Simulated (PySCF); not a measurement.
# B₂ClH₃O: electronic excitations at several levels of theory

Aim: compute the electronic excitations of B₂ClH₃O (`BOBCl`) at several levels, and see how far they spread and what each costs.

The runs use PySCF 2.14.0, with density-fitted response routines of our own; the level of theory stands in each step. All values are computed, except where a source is named. Atoms count from 0, in the outputs and in this text.

## (1) The starting structure

7 atoms, charge 0, multiplicity 1; geometry from: GFN2-xTB. The atoms were then displaced at random by about 0.01 Å, so the start is not that level's minimum.

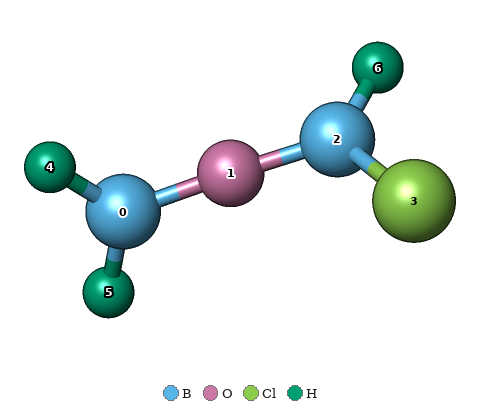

The starting geometry (boron blue, oxygen pink, chlorine green, hydrogen teal), atoms numbered.

## (2) Optimising the geometry at PBE0-D3(BJ)/def2-SVP

What the job is given:

```
{"job": {"xc": "PBE0", "basis": "def2-SVP", "d3": "d3bj", "grid": 1, "shake": 0.01, "kind": "geom"}, "charge": 0, "multiplicity": 1}
B      1.294250    -0.232470    -0.256610
O      0.035800    -0.117890     0.151890
B     -1.205670     0.048920     0.527140
Cl    -1.922810     1.591820     0.262970
H      2.146070     0.063600     0.465710
H      1.476690    -0.576860    -1.359760
H     -1.790380    -0.806220     1.058330
```

Launch:

```
> OMP_NUM_THREADS=1 python probes_run.py task.json out
```

This one command runs all jobs of the session in turn.

Standard output:

```text
step   0  E = -586.48903804  max force = 0.020310
step   1  E = -586.49320797  max force = 0.009099
step   2  E = -586.49344387  max force = 0.004687
step   3  E = -586.49339905  max force = 0.003536
step   4  E = -586.49351403  max force = 0.000506
step   5  E = -586.49351653  max force = 0.000349
optimisation converged
```

It took 7.4 s on 1 thread of Arm Neoverse V2, shared host; peak memory 0.32 GiB.

The steps of the relaxation: (the energy doesn't fall at every step)

```
step  energy from step 0 (eV)  largest force component (eV/Å)
   0                   0.0000                          1.0444
   1                  -0.1135                          0.4679
   2                  -0.1199                          0.2410
   3                  -0.1187                          0.1818
   4                  -0.1218                          0.0260
   5                  -0.1219                          0.0179
```

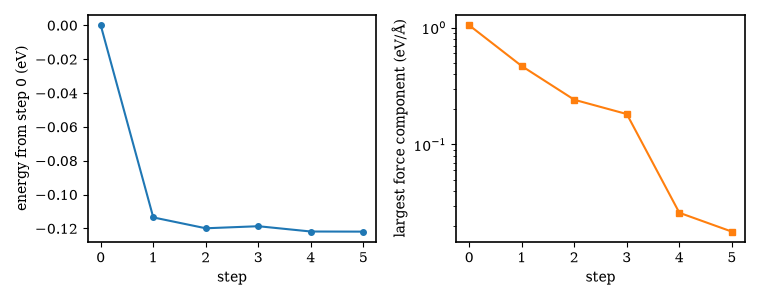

Energy and largest force along the relaxation.

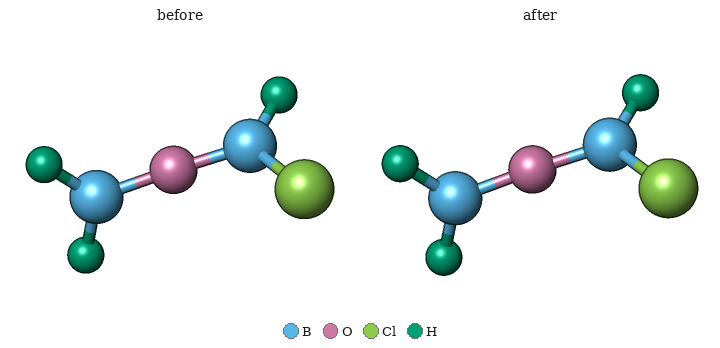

Before and after, at one scale.

Distances of close pairs at the start and the end, largest changes first:

```
  bond  before (Å)  after (Å)  change (Å)
 B0–H4       1.155      1.209      +0.053
 B0–H5       1.170      1.209      +0.039
 B2–H6       1.164      1.203      +0.038
B2–Cl3       1.722      1.760      +0.038
 O1–B2       1.308      1.328      +0.020
 B0–O1       1.328      1.338      +0.010
```

The end geometry stands in the next job.

```
                         at the end point                 value
  point group (found at 0.08 Å tolerance)                    Cs
rotational constants (GHz, main isotopes)  27.056, 2.866, 2.654
                        dipole moment (D)                  0.84
```

## (3) Ultraviolet spectrum: wB97X-D/def2-SVPD

What the job is given:

```
{"job": {"kind": "uv", "xc": "wB97X-D", "basis": "def2-SVPD", "ip": true}, "charge": 0, "multiplicity": 1}
B      0.381688     0.199180     0.643522
O     -0.881940     0.295515     1.074205
B     -2.137947     0.476512     1.465395
Cl    -2.919287     2.030111     1.196086
H      1.275930     0.486820     1.404000
H      0.574498    -0.180876    -0.487435
H     -2.750599    -0.408176     2.002388
```

With the program's defaults for keys left out, this is: TDDFT wB97X-D/def2-SVPD, vertical, gas phase, core orbitals frozen in the response.

Standard output:

```text
coarse grid: 6744 points
cycle   1  E = -586.6166395904  dE =  3.892e-01  |g| = 5.935e-01  |ddm| = 3.000e+00
cycle   2  E = -586.6032130731  dE =  1.343e-02  |g| = 7.121e-01  |ddm| = 1.187e+00
cycle   3  E = -586.6925728747  dE = -8.936e-02  |g| = 5.577e-02  |ddm| = 5.508e-01
cycle   4  E = -586.6933427794  dE = -7.699e-04  |g| = 2.624e-02  |ddm| = 1.291e-01
cycle   5  E = -586.6935413475  dE = -1.986e-04  |g| = 3.278e-03  |ddm| = 4.605e-02
cycle   6  E = -586.6935456067  dE = -4.259e-06  |g| = 1.056e-03  |ddm| = 9.648e-03
final grid: 61488 points
cycle   7  E = -586.7681475632  dE = -6.308e-05  |g| = 3.101e-03  |ddm| = 8.747e-02
cycle   8  E = -586.7681492175  dE = -1.654e-06  |g| = 2.011e-03  |ddm| = 1.442e-02
cycle   9  E = -586.7681500657  dE = -8.482e-07  |g| = 6.874e-04  |ddm| = 2.959e-03
cycle  10  E = -586.7681501541  dE = -8.841e-08  |g| = 2.334e-04  |ddm| = 1.084e-03
cycle  11  E = -586.7681501669  dE = -1.281e-08  |g| = 3.872e-05  |ddm| = 3.959e-04
cycle  12  E = -586.7681501675  dE = -5.299e-10  |g| = 1.167e-05  |ddm| = 7.796e-05
converged SCF energy = -586.7681501675

Static polarisability (au): isotropic 47.844, principal 38.640 42.823 62.070

Singlet excitations
state   eV       nm        f      main configurations
  1   6.1339    202.1   0.00000   H->L 0.88, H-2->L 0.09
  2   6.9412    178.6   0.00312   H-1->L+1 0.97
  3   7.6362    162.4   0.25337   H->L+1 0.90
  4   7.6672    161.7   0.00450   H-3->L+1 0.90
  5   8.1340    152.4   0.02435   H-1->L 0.94
  6   8.5575    144.9   0.23787   H-3->L 0.67, H-2->L+1 0.15
  7   8.6224    143.8   0.03901   H-2->L+1 0.66, H-3->L 0.16
  8   8.6329    143.6   0.06675   H->L+2 0.84
  9   8.7778    141.2   0.00023   H-2->L 0.76, H->L 0.09
 10   8.9370    138.7   0.14564   H-1->L+2 0.69, H-1->L+3 0.10, H-1->L+4 0.09

Triplet excitations (Tamm-Dancoff, eV): 5.6516 6.5781 6.7047 7.3384
Vertical ionisation energy (delta-SCF) = 11.3764 eV
```

Wall time 27 s (1 thread of Arm Neoverse V2, shared host); peak memory 0.5 GiB.

The orbitals next to the gap, with their largest atomic shares:

```
orbital      eV                       atoms
 HOMO−3  -12.01  O1 32 %, Cl3 32 %, B2 17 %
 HOMO−2  -12.00  Cl3 61 %, B2 12 %, B0 10 %
 HOMO−1  -11.09   Cl3 76 %, B2 14 %, H6 8 %
   HOMO  -10.83  O1 25 %, B0 23 %, Cl3 21 %
   LUMO    0.80   B0 48 %, O1 23 %, H4 11 %
 LUMO+1    1.12  B2 44 %, O1 22 %, Cl3 20 %
 LUMO+2    1.78   B2 48 %, B0 35 %, Cl3 8 %
```

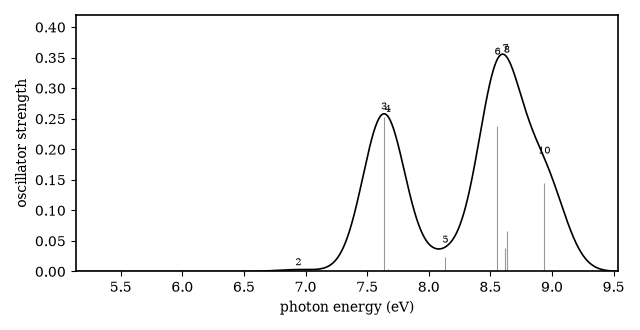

Absorption spectrum from the 10 singlet states computed; above the last one it falls off for lack of states. Lines are broadened to a width of 0.40 eV (Gaussian).

Further results of this job:

```
           property  computed
  dipole moment (D)      1.12
polarisability (Å³)      7.09
 HOMO–LUMO gap (eV)     11.63
      −ε(HOMO) (eV)     10.83
```

## (4) Excited states and response: LC-wPBE/def2-SVPD

The job, as its differences from that of step 3:

```diff
@@ -1,2 +1,2 @@
-{"job": {"kind": "uv", "xc": "wB97X-D", "basis": "def2-SVPD", "ip": true}, "charge": 0, "multiplicity": 1}
+{"job": {"kind": "uv", "xc": "LC-wPBE", "basis": "def2-SVPD", "ip": true}, "charge": 0, "multiplicity": 1}
 B      0.381688     0.199180     0.643522
```

With the program's defaults for keys left out, this is: TDDFT LC-wPBE/def2-SVPD, vertical, gas phase, core orbitals frozen in the response.

Standard output:

```text
coarse grid: 6744 points
cycle   1  E = -586.4165137828  dE =  4.289e-01  |g| = 5.867e-01  |ddm| = 2.939e+00
cycle   2  E = -586.4306160127  dE = -1.410e-02  |g| = 6.167e-01  |ddm| = 1.255e+00
cycle   3  E = -586.4962700897  dE = -6.565e-02  |g| = 5.940e-02  |ddm| = 5.174e-01
cycle   4  E = -586.4972468258  dE = -9.767e-04  |g| = 2.631e-02  |ddm| = 1.304e-01
cycle   5  E = -586.4974601338  dE = -2.133e-04  |g| = 3.705e-03  |ddm| = 4.989e-02
cycle   6  E = -586.4974671226  dE = -6.989e-06  |g| = 1.198e-03  |ddm| = 1.299e-02
final grid: 61488 points
cycle   7  E = -586.5926112343  dE = -2.184e-05  |g| = 2.575e-03  |ddm| = 2.777e-02
cycle   8  E = -586.5926115452  dE = -3.108e-07  |g| = 2.542e-03  |ddm| = 7.155e-03
cycle   9  E = -586.5926128255  dE = -1.280e-06  |g| = 2.714e-04  |ddm| = 2.026e-03
cycle  10  E = -586.5926128532  dE = -2.761e-08  |g| = 1.374e-04  |ddm| = 5.470e-04
cycle  11  E = -586.5926128599  dE = -6.700e-09  |g| = 3.470e-05  |ddm| = 2.163e-04
cycle  12  E = -586.5926128604  dE = -5.874e-10  |g| = 9.570e-06  |ddm| = 7.817e-05
converged SCF energy = -586.5926128604

Static polarisability (au): isotropic 46.885, principal 37.978 42.014 60.663

Singlet excitations
state   eV       nm        f      main configurations
  1   6.1172    202.7   0.00000   H->L 0.81, H-3->L 0.12
  2   7.1242    174.0   0.00437   H-1->L+1 0.91
  3   7.8090    158.8   0.00221   H-2->L+1 0.91
  4   7.9568    155.8   0.27265   H->L+1 0.80, H-3->L+1 0.12
  5   8.8778    139.7   0.21193   H-2->L 0.47, H-1->L 0.34
  6   9.0112    137.6   0.07719   H->L+2 0.78
  7   9.1055    136.2   0.12603   H-1->L 0.44, H-2->L 0.22, H-3->L+1 0.14
  8   9.1443    135.6   0.02013   H-3->L+1 0.56, H-2->L 0.16, H->L+1 0.10
  9   9.3807    132.2   0.13557   H-1->L+2 0.58, H-1->L+3 0.10, H-1->L+4 0.09
 10   9.4437    131.3   0.00066   H-3->L 0.54, H-5->L 0.18, H->L 0.09

Triplet excitations (Tamm-Dancoff, eV): 5.4386 6.5472 6.8812 7.4754
Vertical ionisation energy (delta-SCF) = 11.7044 eV
```

Wall time 22 s (1 thread of Arm Neoverse V2, shared host); peak memory 0.49 GiB.

In short: HOMO -11.72 eV, LUMO 1.15 eV; lowest singlet 6.12 eV.

## (5) Excited states and response: PBE0/6-31G*

The job, as its differences from that of step 4:

```diff
@@ -1,2 +1,2 @@
-{"job": {"kind": "uv", "xc": "LC-wPBE", "basis": "def2-SVPD", "ip": true}, "charge": 0, "multiplicity": 1}
+{"job": {"kind": "uv", "xc": "PBE0", "basis": "6-31G*"}, "charge": 0, "multiplicity": 1}
 B      0.381688     0.199180     0.643522
```

With the program's defaults for keys left out, this is: TDDFT PBE0/6-31G*, vertical, gas phase, core orbitals frozen in the response.

Standard output:

```text
coarse grid: 6744 points
cycle   1  E = -586.6749041679  dE =  3.436e-01  |g| = 5.431e-01  |ddm| = 2.397e+00
cycle   2  E = -586.5753240720  dE =  9.958e-02  |g| = 9.091e-01  |ddm| = 9.265e-01
cycle   3  E = -586.7318655011  dE = -1.565e-01  |g| = 7.148e-02  |ddm| = 6.021e-01
cycle   4  E = -586.7330426507  dE = -1.177e-03  |g| = 2.706e-02  |ddm| = 1.166e-01
cycle   5  E = -586.7332610465  dE = -2.184e-04  |g| = 4.506e-03  |ddm| = 3.640e-02
cycle   6  E = -586.7332666191  dE = -5.573e-06  |g| = 9.134e-04  |ddm| = 5.878e-03
final grid: 61488 points
cycle   7  E = -586.7044778542  dE = -1.086e-05  |g| = 5.810e-03  |ddm| = 1.289e-02
cycle   8  E = -586.7044695817  dE =  8.273e-06  |g| = 9.107e-03  |ddm| = 8.879e-03
cycle   9  E = -586.7044847911  dE = -1.521e-05  |g| = 6.342e-04  |ddm| = 5.590e-03
cycle  10  E = -586.7044849130  dE = -1.219e-07  |g| = 1.021e-04  |ddm| = 8.252e-04
cycle  11  E = -586.7044849156  dE = -2.547e-09  |g| = 3.683e-05  |ddm| = 1.631e-04
cycle  12  E = -586.7044849159  dE = -3.183e-10  |g| = 1.043e-05  |ddm| = 4.525e-05
converged SCF energy = -586.7044849159

Static polarisability (au): isotropic 38.017, principal 26.253 32.173 55.626

Singlet excitations
state   eV       nm        f      main configurations
  1   6.1534    201.5   0.00001   H->L 0.95
  2   6.8929    179.9   0.00312   H-1->L+1 1.00
  3   7.2873    170.1   0.00108   H-1->L 0.97
  4   7.4187    167.1   0.22335   H->L+1 0.94
  5   7.6140    162.8   0.00163   H-3->L+1 0.99
  6   8.0169    154.7   0.00008   H-2->L 0.93
  7   8.2971    149.4   0.34857   H-3->L 0.95
  8   8.4280    147.1   0.05739   H-2->L+1 0.93
  9  10.1250    122.5   0.00006   H-5->L 0.97
 10  10.2855    120.5   0.07013   H-4->L 0.97

Triplet excitations (Tamm-Dancoff, eV): 5.5914 6.3723 6.5080 6.9712
```

Wall time 2.5 s (1 thread of Arm Neoverse V2, shared host); peak memory 0.36 GiB.

This run: HOMO -8.81 eV, LUMO -0.73 eV; lowest singlet 6.15 eV.

## (6) Excited states and response: PBE0/def2-SVP

The job, as its differences from that of step 5:

```diff
@@ -1,2 +1,2 @@
-{"job": {"kind": "uv", "xc": "PBE0", "basis": "6-31G*"}, "charge": 0, "multiplicity": 1}
+{"job": {"kind": "uv", "xc": "PBE0", "basis": "def2-SVP"}, "charge": 0, "multiplicity": 1}
 B      0.381688     0.199180     0.643522
```

Method: TDDFT PBE0/def2-SVP, vertical, gas phase, core orbitals frozen in the response.

Standard output:

```text
coarse grid: 6744 points
cycle   1  E = -586.3630560216  dE =  3.109e-01  |g| = 5.325e-01  |ddm| = 2.690e+00
cycle   2  E = -586.2670816903  dE =  9.597e-02  |g| = 8.927e-01  |ddm| = 9.492e-01
cycle   3  E = -586.4170941411  dE = -1.500e-01  |g| = 7.079e-02  |ddm| = 6.057e-01
cycle   4  E = -586.4181644906  dE = -1.070e-03  |g| = 2.757e-02  |ddm| = 1.102e-01
cycle   5  E = -586.4183769690  dE = -2.125e-04  |g| = 4.547e-03  |ddm| = 3.486e-02
cycle   6  E = -586.4183825486  dE = -5.580e-06  |g| = 8.595e-04  |ddm| = 5.370e-03
final grid: 61488 points
cycle   7  E = -586.4900131450  dE = -1.775e-05  |g| = 6.529e-03  |ddm| = 1.521e-02
cycle   8  E = -586.4900009378  dE =  1.221e-05  |g| = 1.060e-02  |ddm| = 1.076e-02
cycle   9  E = -586.4900215303  dE = -2.059e-05  |g| = 5.321e-04  |ddm| = 6.800e-03
cycle  10  E = -586.4900216206  dE = -9.026e-08  |g| = 9.496e-05  |ddm| = 7.618e-04
cycle  11  E = -586.4900216226  dE = -2.070e-09  |g| = 4.134e-05  |ddm| = 1.478e-04
cycle  12  E = -586.4900216231  dE = -4.071e-10  |g| = 1.026e-05  |ddm| = 5.204e-05
converged SCF energy = -586.4900216231

Static polarisability (au): isotropic 38.506, principal 28.099 32.379 55.039

Singlet excitations
state   eV       nm        f      main configurations
  1   5.9822    207.3   0.00000   H->L 0.94
  2   6.7647    183.3   0.00344   H-1->L+1 1.00
  3   7.0262    176.5   0.00232   H-1->L 0.99
  4   7.3583    168.5   0.20980   H->L+1 0.96
  5   7.5812    163.5   0.00309   H-3->L+1 0.99
  6   7.7795    159.4   0.00018   H-2->L 0.94
  7   8.0912    153.2   0.31982   H-3->L 0.97
  8   8.3538    148.4   0.04920   H-2->L+1 0.96
  9  10.0078    123.9   0.00106   H-5->L 0.92
 10  10.0256    123.7   0.00968   H->L+2 0.91

Triplet excitations (Tamm-Dancoff, eV): 5.3925 6.3308 6.3648 6.8209
```

Run time: 2.7 s. Hardware: 1 thread of Arm Neoverse V2, shared host; peak memory 0.38 GiB.

This run: HOMO -8.81 eV, LUMO -0.95 eV; lowest singlet 5.98 eV.

## (7) TDDFT and polarisability: PBE0/def2-TZVP

The job, as its differences from that of step 6:

```diff
@@ -1,2 +1,2 @@
-{"job": {"kind": "uv", "xc": "PBE0", "basis": "def2-SVP"}, "charge": 0, "multiplicity": 1}
+{"job": {"kind": "uv", "xc": "PBE0", "basis": "def2-TZVP"}, "charge": 0, "multiplicity": 1}
 B      0.381688     0.199180     0.643522
```

With the program's defaults for keys left out, this is: TDDFT PBE0/def2-TZVP, vertical, gas phase, core orbitals frozen in the response.

Standard output:

```text
coarse grid: 6744 points
cycle   1  E = -586.7260204459  dE =  3.462e-01  |g| = 5.876e-01  |ddm| = 2.185e+00
cycle   2  E = -586.6087059798  dE =  1.173e-01  |g| = 9.981e-01  |ddm| = 7.470e-01
cycle   3  E = -586.7857513295  dE = -1.770e-01  |g| = 7.744e-02  |ddm| = 4.643e-01
cycle   4  E = -586.7868522976  dE = -1.101e-03  |g| = 3.930e-02  |ddm| = 9.321e-02
cycle   5  E = -586.7871951053  dE = -3.428e-04  |g| = 5.251e-03  |ddm| = 3.589e-02
cycle   6  E = -586.7872011448  dE = -6.039e-06  |g| = 2.161e-03  |ddm| = 6.143e-03
final grid: 61488 points
cycle   7  E = -586.7874695882  dE = -4.744e-05  |g| = 7.328e-03  |ddm| = 9.888e-02
cycle   8  E = -586.7874561533  dE =  1.343e-05  |g| = 1.146e-02  |ddm| = 1.004e-02
cycle   9  E = -586.7874787198  dE = -2.257e-05  |g| = 8.601e-04  |ddm| = 5.313e-03
cycle  10  E = -586.7874788800  dE = -1.601e-07  |g| = 1.612e-04  |ddm| = 7.829e-04
cycle  11  E = -586.7874788854  dE = -5.435e-09  |g| = 6.117e-05  |ddm| = 1.498e-04
cycle  12  E = -586.7874788864  dE = -1.022e-09  |g| = 1.462e-05  |ddm| = 5.251e-05
cycle  13  E = -586.7874788865  dE = -5.116e-11  |g| = 2.524e-06  |ddm| = 1.550e-05
converged SCF energy = -586.7874788865

Static polarisability (au): isotropic 45.186, principal 35.065 39.525 60.969

Singlet excitations
state   eV       nm        f      main configurations
  1   5.9561    208.2   0.00000   H->L 0.95
  2   6.7166    184.6   0.00273   H-1->L+1 0.99
  3   7.0554    175.7   0.00164   H-1->L 0.98
  4   7.2054    172.1   0.21327   H->L+1 0.95
  5   7.4690    166.0   0.00264   H-3->L+1 0.92
  6   7.7900    159.2   0.00011   H-2->L 0.88
  7   7.9719    155.5   0.26362   H-3->L 0.90
  8   8.2040    151.1   0.04303   H-2->L+1 0.89
  9   8.9593    138.4   0.02643   H->L+2 0.96
 10   9.3882    132.1   0.10200   H-1->L+2 0.92

Triplet excitations (Tamm-Dancoff, eV): 5.3668 6.2441 6.3032 6.8109
```

Run time: 6.8 s. Hardware: 1 thread of Arm Neoverse V2, shared host; peak memory 0.59 GiB.

Key values: HOMO -8.87 eV, LUMO -1.06 eV; lowest singlet 5.96 eV.

## (8) Excited states and response: PBE0/aug-cc-pVDZ

The job, as its differences from that of step 7:

```diff
@@ -1,2 +1,2 @@
-{"job": {"kind": "uv", "xc": "PBE0", "basis": "def2-TZVP"}, "charge": 0, "multiplicity": 1}
+{"job": {"kind": "uv", "xc": "PBE0", "basis": "aug-cc-pVDZ"}, "charge": 0, "multiplicity": 1}
 B      0.381688     0.199180     0.643522
```

Level: TDDFT PBE0/aug-cc-pVDZ, vertical, gas phase, core orbitals frozen in the response.

Standard output:

```text
coarse grid: 6744 points
cycle   1  E = -586.6672470822  dE =  3.717e-01  |g| = 5.434e-01  |ddm| = 6.133e+00
cycle   2  E = -586.5607359775  dE =  1.065e-01  |g| = 9.301e-01  |ddm| = 1.866e+00
cycle   3  E = -586.7231325704  dE = -1.624e-01  |g| = 7.133e-02  |ddm| = 1.052e+00
cycle   4  E = -586.7242222920  dE = -1.090e-03  |g| = 2.953e-02  |ddm| = 1.858e-01
cycle   5  E = -586.7244719545  dE = -2.497e-04  |g| = 4.935e-03  |ddm| = 6.131e-02
cycle   6  E = -586.7244788150  dE = -6.860e-06  |g| = 1.075e-03  |ddm| = 1.103e-02
final grid: 61488 points
cycle   7  E = -586.7399349723  dE = -1.726e-05  |g| = 5.684e-03  |ddm| = 6.975e-02
cycle   8  E = -586.7399267694  dE =  8.203e-06  |g| = 9.003e-03  |ddm| = 1.919e-02
cycle   9  E = -586.7399414662  dE = -1.470e-05  |g| = 6.490e-04  |ddm| = 1.063e-02
cycle  10  E = -586.7399415926  dE = -1.264e-07  |g| = 9.883e-05  |ddm| = 1.891e-03
cycle  11  E = -586.7399415952  dE = -2.597e-09  |g| = 3.406e-05  |ddm| = 2.030e-04
cycle  12  E = -586.7399415955  dE = -2.680e-10  |g| = 1.156e-05  |ddm| = 7.646e-05
converged SCF energy = -586.7399415955

Static polarisability (au): isotropic 48.916, principal 38.598 43.259 64.892

Singlet excitations
state   eV       nm        f      main configurations
  1   5.9049    210.0   0.00000   H->L 0.94
  2   6.6936    185.2   0.00240   H-1->L+1 0.98
  3   6.9926    177.3   0.00244   H-1->L 0.97
  4   7.1146    174.3   0.22062   H->L+1 0.95
  5   7.4479    166.5   0.00281   H-3->L+1 0.96
  6   7.7343    160.3   0.00007   H-2->L 0.92
  7   7.9059    156.8   0.23165   H-3->L 0.93
  8   8.0607    153.8   0.05967   H->L+2 0.95
  9   8.1544    152.0   0.04081   H-2->L+1 0.91
 10   8.3731    148.1   0.08730   H-1->L+2 0.80, H-1->L+3 0.11

Triplet excitations (Tamm-Dancoff, eV): 5.3159 6.1994 6.2839 6.7684
```

Wall time 5.5 s (1 thread of Arm Neoverse V2, shared host); peak memory 0.53 GiB.

Key values: HOMO -8.88 eV, LUMO -1.17 eV; lowest singlet 5.90 eV.

## (9) Excited states and response: PBE0/aug-cc-pVTZ

The job, as its differences from that of step 8:

```diff
@@ -1,2 +1,2 @@
-{"job": {"kind": "uv", "xc": "PBE0", "basis": "aug-cc-pVDZ"}, "charge": 0, "multiplicity": 1}
+{"job": {"kind": "uv", "xc": "PBE0", "basis": "aug-cc-pVTZ"}, "charge": 0, "multiplicity": 1}
 B      0.381688     0.199180     0.643522
```

With the program's defaults for keys left out, this is: TDDFT PBE0/aug-cc-pVTZ, vertical, gas phase, core orbitals frozen in the response.

Standard output:

```text
coarse grid: 6744 points
cycle   1  E = -586.7233735578  dE =  3.502e-01  |g| = 5.845e-01  |ddm| = 5.252e+00
cycle   2  E = -586.6083369190  dE =  1.150e-01  |g| = 9.934e-01  |ddm| = 1.677e+00
cycle   3  E = -586.7823888716  dE = -1.741e-01  |g| = 7.724e-02  |ddm| = 1.021e+00
cycle   4  E = -586.7835029650  dE = -1.114e-03  |g| = 3.633e-02  |ddm| = 1.410e-01
cycle   5  E = -586.7838214555  dE = -3.185e-04  |g| = 5.485e-03  |ddm| = 5.362e-02
cycle   6  E = -586.7838288179  dE = -7.362e-06  |g| = 1.753e-03  |ddm| = 9.503e-03
final grid: 61488 points
cycle   7  E = -586.7919822819  dE = -5.489e-05  |g| = 7.409e-03  |ddm| = 1.382e-01
cycle   8  E = -586.7919675348  dE =  1.475e-05  |g| = 1.202e-02  |ddm| = 2.205e-02
cycle   9  E = -586.7919918549  dE = -2.432e-05  |g| = 6.688e-04  |ddm| = 1.278e-02
cycle  10  E = -586.7919919711  dE = -1.162e-07  |g| = 1.262e-04  |ddm| = 1.509e-03
cycle  11  E = -586.7919919745  dE = -3.384e-09  |g| = 4.837e-05  |ddm| = 2.780e-04
cycle  12  E = -586.7919919751  dE = -5.987e-10  |g| = 1.169e-05  |ddm| = 9.482e-05
converged SCF energy = -586.7919919751

Static polarisability (au): isotropic 49.300, principal 39.260 43.762 64.880

Singlet excitations
state   eV       nm        f      main configurations
  1   5.9293    209.1   0.00000   H->L 0.94
  2   6.6964    185.2   0.00237   H-1->L+1 0.98
  3   7.0228    176.5   0.00301   H-1->L 0.96
  4   7.1213    174.1   0.21700   H->L+1 0.94
  5   7.4419    166.6   0.00284   H-3->L+1 0.73, H-2->L+1 0.25
  6   7.7573    159.8   0.00005   H-2->L 0.70, H-3->L 0.24
  7   7.9046    156.9   0.21841   H-3->L 0.70, H-2->L 0.24
  8   7.9998    155.0   0.05420   H->L+2 0.95
  9   8.1410    152.3   0.03913   H-2->L+1 0.69, H-3->L+1 0.24
 10   8.3068    149.3   0.08643   H-1->L+2 0.80, H-1->L+3 0.10

Triplet excitations (Tamm-Dancoff, eV): 5.3343 6.2218 6.2808 6.7970
```

Run time: 15 s. Hardware: 1 thread of Arm Neoverse V2, shared host; peak memory 0.82 GiB.

In short: HOMO -8.89 eV, LUMO -1.15 eV; lowest singlet 5.93 eV.

(Part 1 of 2 ends here.)
